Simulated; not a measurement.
# Ta4Br: what a guessed cell relaxes into, part 2 of 3

The task: take a trial cell of Ta4Br to zero force and stress.

DFT PBE, scalar-relativistic, plane waves, PAW.

### Step 4. Rough relaxation on the coarse mesh

Input file input.yaml:

```yaml
crystal:
  lattice:
    - [4.6837082, 0.0, 0.0]
    - [0.0, 4.6837082, 0.0]
    - [0.0, 0.0, 4.6837082]
  atoms:
    - { symbol: Ta, position: [0.5, 0.0, 0.0] }
    - { symbol: Ta, position: [0.0, 0.5, 0.0] }
    - { symbol: Ta, position: [0.0, 0.0, 0.5] }
    - { symbol: Ta, position: [0.0, 0.0, 0.0] }
    - { symbol: Br, position: [0.5, 0.5, 0.5] }
basis:
  ecutwfc: 420
kpoints:
  mp_grid: { grid: [4, 4, 4] }
hamiltonian:
  xc: pbe
scf:
  occupations: { method: gaussian, width: 0.1 }
  lower_state_search: "off"
output:
  forces: true
  stress: true
  eigenvalues: true
relax:
  adjacent_minimum: "off"
  f_tol: 0.04
  max_steps: 70
  cell: { stress_tol: 0.4 }
```

Run with:

```
$ dft run input.yaml --threads 1 --pin off --max-ram 2560MiB --backend cpu --events-out ev --progress --plain --runs-dir out
```

The program printed:

```text
Warning: RAYON_NUM_THREADS=1 ignored (pool sized by the plan → 1); use --threads N
Engine: dft, aarch64-unknown-linux-gnu
Pseudopotentials: kind: paw
Pseudopotential: Ta, paw, valence charge 13, recommended cutoff 420 eV (normal), Ta.paw
Pseudopotential: Br, paw, valence charge 7, recommended cutoff 420 eV (normal), Br.paw
Functional definition: PBE
  parameter kappa = 0.804
  parameter beta = 0.06672455060314922
  exchange = pbe_x(kappa = kappa, mu = beta*pi^2/3)
  correlation = pbe_c(beta = beta)
Crystal: 5 atoms, lattice volume = 102.747 Å³
Basis set: ecut = 420 eV, 2007 PW (Γ), exchange–correlation on 64×64×64 points (8 copies of the dense FFT grid, shifted against one another)
Bands: 36, of which v1, the nominal top of the filled ones, is band 30 counted from 1 (29 counted from 0)
Symmetry: 48 space group operations
Space group: Pm-3m (ITA 221), of the structure as read, at distance tolerance 4.7e-5 Å
k-points: 10 of 64
Non-local potential: Ta, projectors of the file, l = 0: 3, l = 1: 2, l = 2: 2, l = 3: 1
Non-local potential: Br, projectors of the file, l = 0: 2, l = 1: 2, l = 2: 2
PAW form: soft (Blöchl's): semilocal exchange-correlation on the pseudo side does not see the compensation charge
PAW one-centre angular grid: Ta, 590 points (default); XC on 64 Gauss nodes
PAW one-centre angular grid: Br, 110 points (default); XC on 64 Gauss nodes
Initial density: superposition of atomic densities (neutral atoms: chi_scale 0, normalization atom), corrected by the library's trained network
Initial wavefunctions: pseudopotential atomic-orbital guess
Functional: x = pbe(κ = 0.804, μ = 0.2195149727645171), c = pbe(β = 0.06672455060314922)
SCF iter   1: F=—  HF=-42501.887323 eV  |F-HF|=—  |Δ(HF+E_count)|=         —  Δρ=1.47e-2  dr2=4.11e-1  ethr=1.77e-3  ⟨swp⟩=5.6  Hψ=1450  notcnv=0
preconditioner: auto → Kerker (q_TF=auto, 2.487 Å⁻¹)  [metal: Δε(μ)=0.048 eV  Ē_g=5.349 eV  σ=0.100 eV  W_gap=0.26  n_scr=26 (ndim 8)  ℏωp=19.0 eV  f_vac=0.000  D(μ)=4.00/eV (n_scr^D=26)]
SCF iter   2: F=—  HF=-42501.824249 eV  |F-HF|=—  |Δ(HF+E_count)|=   6.31e-2  Δρ=8.00e-3  dr2=9.95e-2  ethr=6.96e-4  ⟨swp⟩=1.3  Hψ=458  notcnv=0  defer=2
preconditioner: auto → Resta (q_TF=auto, 2.487 Å⁻¹)  ε∞=13.5  [insulator: Δε(μ)=0.109 eV  Ē_g=5.376 eV  σ=0.100 eV  W_gap=0.54  n_scr=26 (ndim 8)  ℏωp=19.0 eV  f_vac=0.000  D(μ)=3.23/eV (n_scr^D=26)  ε∞_Penn≈13.5]
SCF iter   3: F=—  HF=-42501.804410 eV  |F-HF|=—  |Δ(HF+E_count)|=   1.98e-2  Δρ=1.79e-3  dr2=4.53e-3  ethr=1.69e-4  ⟨swp⟩=2.0  Hψ=460  notcnv=0  defer=3
SCF iter   4: F=—  HF=-42501.803813 eV  |F-HF|=—  |Δ(HF+E_count)|=   5.97e-4  Δρ=5.33e-4  dr2=3.85e-4  ethr=7.67e-6  ⟨swp⟩=2.0  Hψ=493  notcnv=0  defer=6
SCF iter   5: F=—  HF=-42501.803804 eV  |F-HF|=—  |Δ(HF+E_count)|=   9.66e-6  Δρ=1.35e-4  dr2=1.97e-5  ethr=6.53e-7  ⟨swp⟩=2.0  Hψ=456  notcnv=0  defer=6
SCF iter   6: F=—  HF=-42501.803840 eV  |F-HF|=—  |Δ(HF+E_count)|=   3.64e-5  Δρ=1.81e-5  dr2=3.94e-7  ethr=3.34e-8  ⟨swp⟩=2.0  Hψ=480  notcnv=0  defer=10
SCF iter   7: F=-42501.803840 eV  HF=-42501.803840 eV  |F-HF|=1.04e-8  |Δ(HF+E_count)|=   3.63e-8  Δρ=3.92e-6  dr2=2.38e-8  ethr=1.69e-10  ⟨swp⟩=10.5  Hψ=1600  notcnv=0
SCF 1 converged in 7 iterations: F = -42501.803840 eV  dr2 = 2.38e-8
relax step   1: F+E_penalty+E_count = -42501.80384010 eV  Δ(F+E_penalty+E_count) = +0.000e0 eV  max|allowed force component| = 1.304e-29 eV/Å  Δτ_max = 0.0000 Å  P = +23.942 GPa  Ω = 102.747 Å³  (7 SCF iters, dr2 threshold 1.00e-7 eV, accepted)
Crystal: 5 atoms, lattice volume = 118.518 Å³
Basis set: ecut = 420 eV, 2325 PW (Γ), exchange–correlation on 64×64×64 points (8 copies of the dense FFT grid, shifted against one another)
Initial density: handed on by an earlier stage of this run
Initial wavefunctions: those handed on with the density
SCF iter   1: F=—  HF=-42503.793600 eV  |F-HF|=—  |Δ(HF+E_count)|=         —  Δρ=2.61e-2  dr2=3.57e0  ethr=3.10e-3  ⟨swp⟩=8.8  Hψ=1608  notcnv=0
preconditioner: auto → Kerker (q_TF=auto, 2.429 Å⁻¹)  [metal: Δε(μ)=0.086 eV  Ē_g=4.947 eV  σ=0.100 eV  W_gap=0.46  n_scr=26 (ndim 8)  ℏωp=17.7 eV  f_vac=0.000  D(μ)=5.57/eV (n_scr^D=56)]
SCF iter   2: F=—  HF=-42503.316598 eV  |F-HF|=—  |Δ(HF+E_count)|=   4.77e-1  Δρ=1.44e-2  dr2=1.20e0  ethr=3.10e-3  ⟨swp⟩=2.0  Hψ=476  notcnv=0  defer=3
SCF iter   3: F=—  HF=-42503.071914 eV  |F-HF|=—  |Δ(HF+E_count)|=   2.45e-1  Δρ=5.13e-3  dr2=8.36e-2  ethr=2.03e-3  ⟨swp⟩=2.1  Hψ=482  notcnv=0  defer=3
SCF iter   4: F=—  HF=-42503.051980 eV  |F-HF|=—  |Δ(HF+E_count)|=   1.99e-2  Δρ=1.81e-3  dr2=1.13e-2  ethr=1.42e-4  ⟨swp⟩=2.0  Hψ=517  notcnv=0  defer=11
SCF iter   5: F=—  HF=-42503.050430 eV  |F-HF|=—  |Δ(HF+E_count)|=   1.55e-3  Δρ=6.31e-4  dr2=8.71e-4  ethr=1.91e-5  ⟨swp⟩=2.1  Hψ=456  notcnv=0  defer=11
SCF iter   6: F=—  HF=-42503.050362 eV  |F-HF|=—  |Δ(HF+E_count)|=   6.81e-5  Δρ=9.54e-5  dr2=9.98e-6  ethr=1.48e-6  ⟨swp⟩=2.0  Hψ=459  notcnv=0  defer=11
SCF iter   7: F=—  HF=-42503.050176 eV  |F-HF|=—  |Δ(HF+E_count)|=   1.86e-4  Δρ=1.39e-5  dr2=2.15e-7  ethr=8.47e-10  ⟨swp⟩=9.6  Hψ=1943  notcnv=0
SCF iter   8: F=-42503.050176 eV  HF=-42503.050176 eV  |F-HF|=7.57e-10  |Δ(HF+E_count)|=   1.19e-7  Δρ=1.70e-6  dr2=3.30e-9  ethr=3.64e-10  ⟨swp⟩=2.4  Hψ=1183  notcnv=0
SCF 2 converged in 8 iterations: F = -42503.050176 eV  dr2 = 3.30e-9
relax step   2: F+E_penalty+E_count = -42503.05017571 eV  Δ(F+E_penalty+E_count) = -1.246e0 eV  max|allowed force component| = 1.231e-29 eV/Å  Δτ_max = 0.0000 Å  P = +3.828 GPa  Ω = 118.518 Å³  energy of the carried Pulay correction = -4.431e-3 eV  (8 SCF iters, dr2 threshold 5.00e-7 eV, accepted)
Crystal: 5 atoms, lattice volume = 122.080 Å³
Basis set: ecut = 420 eV, 2373 PW (Γ), exchange–correlation on 64×64×64 points (8 copies of the dense FFT grid, shifted against one another)
iter 1 solved again at ethr=2.78e-4 eV; its pass at ethr=3.10e-3 eV (dr2=1.64e-1 eV) is discarded
SCF iter   1: F=—  HF=-42503.130951 eV  |F-HF|=—  |Δ(HF+E_count)|=         —  Δρ=5.55e-3  dr2=1.64e-1  ethr=2.78e-4  ⟨swp⟩=1.0  Hψ=1647  notcnv=0
preconditioner: auto → Kerker (q_TF=auto, 2.417 Å⁻¹)  [metal: Δε(μ)=0.058 eV  Ē_g=4.678 eV  σ=0.100 eV  W_gap=0.30  n_scr=26 (ndim 8)  ℏωp=17.5 eV  f_vac=0.000  D(μ)=5.85/eV (n_scr^D=56)]
SCF iter   2: F=—  HF=-42503.111461 eV  |F-HF|=—  |Δ(HF+E_count)|=   1.95e-2  Δρ=2.86e-3  dr2=4.91e-2  ethr=2.77e-4  ⟨swp⟩=1.4  Hψ=370  notcnv=0
SCF iter   3: F=—  HF=-42503.102044 eV  |F-HF|=—  |Δ(HF+E_count)|=   9.42e-3  Δρ=8.87e-4  dr2=4.12e-3  ethr=8.32e-5  ⟨swp⟩=1.9  Hψ=395  notcnv=0
SCF iter   4: F=—  HF=-42503.101125 eV  |F-HF|=—  |Δ(HF+E_count)|=   9.20e-4  Δρ=2.67e-4  dr2=1.22e-4  ethr=6.99e-6  ⟨swp⟩=2.0  Hψ=474  notcnv=0
SCF iter   5: F=—  HF=-42503.100884 eV  |F-HF|=—  |Δ(HF+E_count)|=   2.40e-4  Δρ=5.04e-5  dr2=3.99e-6  ethr=2.07e-7  ⟨swp⟩=2.0  Hψ=526  notcnv=0
SCF iter   6: F=-42503.100885 eV  HF=-42503.100885 eV  |F-HF|=2.91e-8  |Δ(HF+E_count)|=   9.45e-7  Δρ=6.31e-6  dr2=2.99e-8  ethr=8.47e-10  ⟨swp⟩=7.9  Hψ=1613  notcnv=0
SCF 3 converged in 6 iterations: F = -42503.100885 eV  dr2 = 2.99e-8
relax step   3: F+E_penalty+E_count = -42503.10088522 eV  Δ(F+E_penalty+E_count) = -5.071e-2 eV  max|allowed force component| = 5.548e-29 eV/Å  Δτ_max = 0.0000 Å  P = +0.887 GPa  Ω = 122.080 Å³  energy of the carried Pulay correction = -5.346e-3 eV  (6 SCF iters, dr2 threshold 5.00e-7 eV, accepted)
Crystal: 5 atoms, lattice volume = 123.330 Å³
Basis set: ecut = 420 eV, 2469 PW (Γ), exchange–correlation on 64×64×64 points (8 copies of the dense FFT grid, shifted against one another)
iter 1 solved again at ethr=3.20e-5 eV; its pass at ethr=3.10e-3 eV (dr2=1.89e-2 eV) is discarded
SCF iter   1: F=—  HF=-42503.107512 eV  |F-HF|=—  |Δ(HF+E_count)|=         —  Δρ=1.87e-3  dr2=1.89e-2  ethr=3.20e-5  ⟨swp⟩=1.3  Hψ=1333  notcnv=0
preconditioner: auto → Resta (q_TF=auto, 2.413 Å⁻¹)  ε∞=15.0  [insulator: Δε(μ)=0.109 eV  Ē_g=4.644 eV  σ=0.100 eV  W_gap=0.52  n_scr=26 (ndim 8)  ℏωp=17.4 eV  f_vac=0.000  D(μ)=5.09/eV (n_scr^D=32)  ε∞_Penn≈15.0]
SCF iter   2: F=—  HF=-42503.105055 eV  |F-HF|=—  |Δ(HF+E_count)|=   2.46e-3  Δρ=8.86e-4  dr2=4.68e-3  ethr=3.20e-5  ⟨swp⟩=1.6  Hψ=378  notcnv=0
preconditioner: auto → Kerker (q_TF=auto, 2.413 Å⁻¹)  [metal: Δε(μ)=0.100 eV  Ē_g=4.644 eV  σ=0.100 eV  W_gap=0.47  n_scr=26 (ndim 8)  ℏωp=17.4 eV  f_vac=0.000  D(μ)=4.87/eV (n_scr^D=32)]
SCF iter   3: F=—  HF=-42503.104132 eV  |F-HF|=—  |Δ(HF+E_count)|=   9.24e-4  Δρ=3.04e-4  dr2=3.41e-4  ethr=7.93e-6  ⟨swp⟩=2.0  Hψ=416  notcnv=0
SCF iter   4: F=—  HF=-42503.103819 eV  |F-HF|=—  |Δ(HF+E_count)|=   3.13e-4  Δρ=1.39e-4  dr2=2.94e-5  ethr=5.77e-7  ⟨swp⟩=2.0  Hψ=445  notcnv=0
SCF iter   5: F=—  HF=-42503.103815 eV  |F-HF|=—  |Δ(HF+E_count)|=   3.51e-6  Δρ=3.53e-5  dr2=2.32e-6  ethr=4.98e-8  ⟨swp⟩=2.0  Hψ=487  notcnv=0
SCF iter   6: F=-42503.103815 eV  HF=-42503.103815 eV  |F-HF|=2.88e-8  |Δ(HF+E_count)|=   1.01e-7  Δρ=6.31e-6  dr2=7.31e-8  ethr=8.47e-10  ⟨swp⟩=6.8  Hψ=1522  notcnv=0
SCF 4 converged in 6 iterations: F = -42503.103815 eV  dr2 = 7.31e-8
relax step   4: F+E_penalty+E_count = -42503.10381516 eV  Δ(F+E_penalty+E_count) = -2.930e-3 eV  max|allowed force component| = 1.073e-29 eV/Å  Δτ_max = 0.0000 Å  P = -0.048 GPa  Ω = 123.330 Å³  energy of the carried Pulay correction = -5.660e-3 eV  (6 SCF iters, dr2 threshold 5.00e-7 eV, accepted)
Basis set: ecut = 420 eV, 2469 PW (Γ), exchange–correlation on 72×72×72 points (8 copies of the dense FFT grid, shifted against one another)
Initial wavefunctions: pseudopotential atomic-orbital guess (no wavefunctions were taken with the density)
iter 1 solved again at ethr=6.76e-8 eV; its pass at ethr=3.10e-3 eV (dr2=3.99e-5 eV) is discarded
SCF iter   1: F=—  HF=-42503.111548 eV  |F-HF|=—  |Δ(HF+E_count)|=         —  Δρ=6.54e-4  dr2=2.94e-5  ethr=6.76e-8  ⟨swp⟩=4.0  Hψ=2539  notcnv=0
preconditioner: auto → Kerker (q_TF=auto, 2.413 Å⁻¹)  [metal: Δε(μ)=0.099 eV  Ē_g=4.636 eV  σ=0.100 eV  W_gap=0.45  n_scr=26 (ndim 8)  ℏωp=17.4 eV  f_vac=0.000  D(μ)=4.62/eV (n_scr^D=32)]
SCF iter   2: F=—  HF=-42503.112704 eV  |F-HF|=—  |Δ(HF+E_count)|=   1.16e-3  Δρ=3.34e-4  dr2=7.81e-6  ethr=4.99e-8  ⟨swp⟩=1.0  Hψ=360  notcnv=0
SCF iter   3: F=—  HF=-42503.113083 eV  |F-HF|=—  |Δ(HF+E_count)|=   3.79e-4  Δρ=6.17e-6  dr2=2.00e-8  ethr=1.32e-8  ⟨swp⟩=2.8  Hψ=707  notcnv=0
SCF iter   4: F=—  HF=-42503.113085 eV  |F-HF|=—  |Δ(HF+E_count)|=   1.81e-6  Δρ=1.77e-6  dr2=1.67e-9  ethr=3.39e-11  ⟨swp⟩=2.0  Hψ=466  notcnv=0
iter 5 did not close the SCF: its close was put off for the readings that it lacked (scf_convergence_deferred on its scf_iter line)
SCF iter   5: F=-42503.113085 eV  HF=-42503.113085 eV  |F-HF|=3.64e-11  |Δ(HF+E_count)|=   3.45e-9  Δρ=3.09e-7  dr2=1.27e-10  ethr=2.84e-12  ⟨swp⟩=2.2  Hψ=445  notcnv=0
SCF iter   6: F=-42503.113085 eV  HF=-42503.113085 eV  |F-HF|=2.18e-11  |Δ(HF+E_count)|=  7.28e-12  Δρ=6.49e-8  dr2=4.84e-12  ethr=1.00e-12  ⟨swp⟩=3.2  Hψ=972  notcnv=0
SCF 5 converged in 6 iterations: F = -42503.113085 eV  dr2 = 4.84e-12
relax step   5: F+E_penalty+E_count = -42503.11308464 eV  Δ(F+E_penalty+E_count) = -9.269e-3 eV  max|allowed force component| = 5.469e-30 eV/Å  Δτ_max = 0.0000 Å  P = +0.004 GPa  Ω = 123.330 Å³  stress off target by 3.93e-3 GPa  SCF on the basis re-selected at this cell (its energy is not comparable with the rows above)  (6 SCF iters)
basis re-selected at this cell: Δ(F+E_penalty+E_count) = -9.269e-3 eV, ΔP = +0.052 GPa vs the last step (what re-selecting the basis moved, of the pressure what is left beyond the Pulay correction that the steps carried, after the strain that the cell walked since its last selection, with what the two solves' SCF thresholds leave and, on support functions, any second-order correction that the steps lacked; it is no measure of the basis error at this ecutwfc). The dense FFT grid was sized anew with the basis: this SCF ran on 36×36×36 points, the steps before it on 32×32×32, so part of this shift can come from that change (see relax.cell in the input reference). This SCF's stress stands 3.93e-3 GPa from its target on what of the cell is left free (relax.cell.stress_tol is 4.00e-1 GPa) and its largest allowed force component is 5.47e-30 eV/Å (relax.f_tol is 4.00e-2 eV/Å): within both
SCF converged after 6 iterations
Free energy (F): -42503.113085 eV
Harris-Foulkes:  -42503.113085 eV  (|F-HF|=2.18e-11)
Internal energy: -42503.089984 eV  (E = F + TS)
E sigma→0 (E₀):  -42503.101534 eV
Entropy (-TS):   -0.023100 eV (-4.620 meV/atom)
Fermi energy:    11.976662 eV
--- Per-component energies (eV) ---
  E_band       = -766.452413
  E_kinetic    = 1587.625931
  E_local      = -4123.658602  (includes V_loc(G=0)·N_el)
  E_nonlocal   = 134.720979
  E_hartree    = 1503.345056
  E_xc         = -1129.236271
  E_vxc        = -908.006773  (∫ρ·V_xc dr)
  E_paw        = -35834.277377  (= ΣΔE_a)
  E_vpaw       = -463.824743  (= ΣTr[D̂ρ^β])
  E_aug_tail   = 0.000624  (compensation charges beyond the density's cutoff)
  E_ewald      = -4641.610323
  E_smearing   = -0.023100  (= −TS)
  E_closure    = 0.000000  (closes the sum)
  Σ components = -42503.113085   (vs F -42503.113085, Δ=0.00e0)
--- Forces (eV/Å), atoms counted from 1 ---
  atom   1  Ta     0.00000000    -0.00000000     0.00000000
  atom   2  Ta    -0.00000000     0.00000000     0.00000000
  atom   3  Ta     0.00000000     0.00000000     0.00000000
  atom   4  Ta     0.00000000     0.00000000     0.00000000
  atom   5  Br     0.00000000     0.00000000     0.00000000
  max |Σ_I F_I| component: 9.47e-30 eV/Å
--- Stress (GPa, compression-positive) ---
        0.003929      -0.000000       0.000000
       -0.000000       0.003929      -0.000000
        0.000000      -0.000000       0.003929
  P = ⅓ Tr σ = 0.0039 GPa (0.039 kbar)
--- Band table (eV; the first three rows and the last of 10) ---
  k-point 0: bands = ["-56.5884", "-56.5589", "-56.5589", "-54.4852", "-23.6383", "-23.6383", "-23.6383", "-23.0834", "-23.0834", "-23.0834", "-23.0654", "-23.0654", "-23.0654", "-20.6114", "-20.6114", "-20.6114", "-3.9604", "5.8784", "7.8846", "7.8846", "7.8846", "8.1875", "8.1875", "8.1875", "8.5656", "8.5656", "10.2795", "10.3627", "10.3627", "12.8054", "12.8054", "12.8054", "14.6494", "14.7926", "14.7926", "14.7926"]
  k-point 1: bands = ["-56.5838", "-56.5601", "-56.5589", "-54.4895", "-23.6281", "-23.6281", "-23.3965", "-23.0872", "-23.0872", "-23.0838", "-23.0709", "-23.0709", "-23.0601", "-20.9468", "-20.6153", "-20.6153", "-3.9382", "5.8917", "7.6304", "7.6304", "7.8200", "8.2524", "8.6696", "8.8777", "8.8777", "9.1591", "10.6897", "10.7154", "11.1058", "12.5848", "12.8119", "12.8119", "13.1999", "13.1999", "13.3232", "13.9115"]
  k-point 2: bands = ["-56.5786", "-56.5619", "-56.5589", "-54.4938", "-23.6175", "-23.6175", "-23.1298", "-23.0938", "-23.0938", "-23.0843", "-23.0739", "-23.0739", "-22.9900", "-21.3702", "-20.6193", "-20.6193", "-3.9159", "5.7404", "7.5137", "7.5137", "8.1492", "8.3216", "8.7653", "9.5921", "9.8279", "9.8279", "11.3043", "11.3340", "11.4081", "11.4081", "12.2182", "12.3702", "12.7893", "12.8143", "13.5600", "13.5600"]
  k-point 9: bands = ["-56.5619", "-56.5619", "-56.5619", "-54.5114", "-23.1470", "-23.1470", "-23.1470", "-23.0546", "-23.0418", "-23.0418", "-23.0418", "-22.9572", "-22.9572", "-21.4070", "-21.4070", "-21.4070", "-3.8918", "7.3636", "7.3636", "7.3636", "9.0299", "9.0299", "9.0299", "10.9448", "11.2086", "11.6610", "11.6610", "11.6610", "11.9862", "11.9862", "11.9862", "12.8954", "12.8954", "12.8954", "13.4649", "13.4649"]
--- Relaxed structure (4 steps of the walk, 4 accepted, 1 SCFs on fresh bases) ---
  F+E_penalty+E_count = -42503.11308464 eV   max|allowed force component| = 5.469e-30 eV/Å   (the final SCF, on the basis selected at the relaxed cell)
  cell:  # Å, volume = 123.3302 Å³
    - [4.9776357154406545, 1.5146636541795446e-33, 1.8617322795743275e-33]
    - [2.0282449726828074e-33, 4.9776357154406545, -1.925929944387236e-34]
    - [1.7333369499485123e-33, -1.925929944387236e-34, 4.9776357154406545]
  atoms:
    - { symbol: Ta, position: [0.5, -2.0559883986737958e-36, -5.825300462886334e-36] }
    - { symbol: Ta, position: [4.831572736864628e-35, 0.5, -9.251947793996076e-36] }
    - { symbol: Ta, position: [1.7475901388658296e-35, -2.2615872385323106e-35, 0.5] }
    - { symbol: Ta, position: [1.7475901388620894e-35, -2.0559883986636824e-36, 4.454641530446135e-36] }
    - { symbol: Br, position: [0.5, 0.5, 0.5] }
```

It took 9.6 s on 1 thread of Arm Neoverse V2, shared host; peak memory 0.37 GiB.

Relaxation path:

| step | energy from step 1 (eV/cell) | largest force component (eV/Å) | pressure (GPa) | volume (Å³) |
| --- | --- | --- | --- | --- |
| 1 | 0.0000 | 0.0000 | 23.94 | 102.75 |
| 2 | -1.2463 | 0.0000 | 3.83 | 118.52 |
| 3 | -1.2970 | 0.0000 | 0.89 | 122.08 |
| 4 | -1.3000 | 0.0000 | -0.05 | 123.33 |
| 5 | -1.3092 | 0.0000 | 0.00 | 123.33 |

Step 1 is the start. Step 5 repeats the geometry before it on a plane-wave basis chosen anew for that cell, so its energy need not be comparable with the rows above.

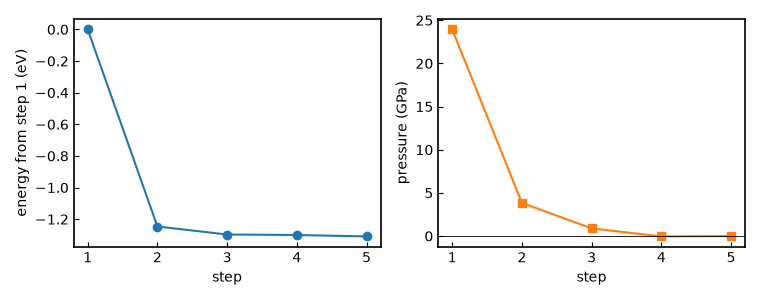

Energy and pressure along the relaxation.

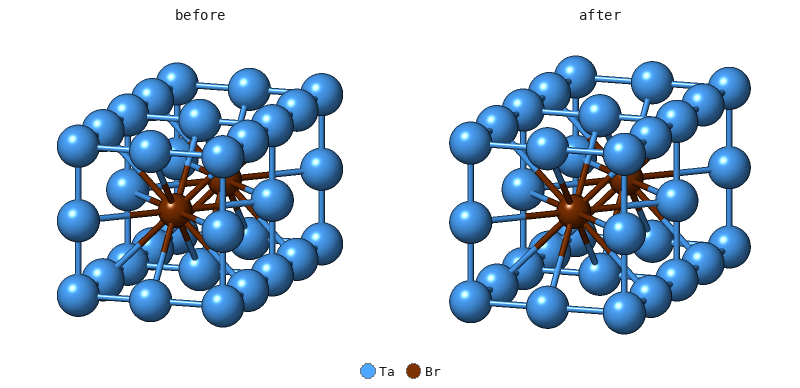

Before and after, at one scale.

|  | before | after | change |
| --- | --- | --- | --- |
| a (Å) | 4.684 | 4.978 | +6.3 % |
| b (Å) | 4.684 | 4.978 | +6.3 % |
| c (Å) | 4.684 | 4.978 | +6.3 % |
| volume (Å³/atom) | 20.55 | 24.67 | +20.0 % |
| shortest distance (Å) | 2.342 | 2.489 | +6.3 % |
| space group (0.01 Å) | Pm-3m | Pm-3m | same |

Forces and stress were held to the start's 48 operations: a distortion of lower symmetry was not tested.

### Step 5. Spin check on a coarse mesh

Input file input.yaml:

```yaml
crystal:
  lattice:
    - [4.9776357154, 0.0, 0.0]
    - [0.0, 4.9776357154, 0.0]
    - [0.0, 0.0, 4.9776357154]
  atoms:
    - { symbol: Ta, position: [0.5, 0.0, 0.0], spin: 1.0 }
    - { symbol: Ta, position: [0.0, 0.5, 0.0], spin: 1.0 }
    - { symbol: Ta, position: [0.0, 0.0, 0.5], spin: 1.0 }
    - { symbol: Ta, position: [0.0, 0.0, 0.0], spin: 1.0 }
    - { symbol: Br, position: [0.5, 0.5, 0.5] }
basis:
  ecutwfc: 420
kpoints:
  mp_grid: { grid: [4, 4, 4] }
hamiltonian:
  xc: pbe
scf:
  occupations: { method: gaussian, width: 0.1 }
  lower_state_search: "off"
output:
  forces: true
  stress: true
  eigenvalues: true
  populations: true
magnetization:
  spin_polarized: true
```

Run with:

```
$ dft run input.yaml --threads 1 --pin off --max-ram 2560MiB --backend cpu --events-out ev --progress --plain --runs-dir out
```

The program printed, cut to the lines that bear on the results:

```text
[...]
SCF converged after 15 iterations
Magnetization: 0.0000 μB (29.5000 up, 29.5000 down)
Absolute magnetization: 0.0000 μB (∫|ρ↑−ρ↓|, with the PAW one-centre terms)
Spin contamination: 0.0000 ħ² per cell (⟨S²⟩ above its minimum at these occupations)
[...]
       -0.000000       0.003934       0.000000
        0.000000       0.000000       0.003934
  P = ⅓ Tr σ = 0.0039 GPa (0.039 kbar)
--- Band table (eV; the first three rows and the last of 20) ---
[...]
--- Löwdin populations: 5 sites ---
  site symbol       q [e]    m [muB]
     0     Ta     12.7253     0.0000
     1     Ta     12.7253     0.0000
     2     Ta     12.7253     0.0000
     3     Ta     13.3993     0.0000
     4     Br      7.0831    -0.0000
  spilling = 0.005792 (of n_electrons = 59.000000)
```

It took 8.3 s on 1 thread of Arm Neoverse V2, shared host; peak memory 0.41 GiB.

Per atom:

| atom | Löwdin electrons |
| --- | --- |
| Ta1 | 12.73 |
| Ta2 | 12.73 |
| Ta3 | 12.73 |
| Ta4 | 13.40 |
| Br5 | 7.08 |

The Löwdin counts miss 0.34 of the 59 electrons, which the atomic orbitals do not span, so they are no charges.

The same cell is solved with trial moments on Ta. The largest site moment that stays is 0.00 μB and the cell's total 0.00 μB. The workflow keeps spin only above 0.25 μB on a site, so the next run goes without spin.

(Continued in part 3 of 3.)
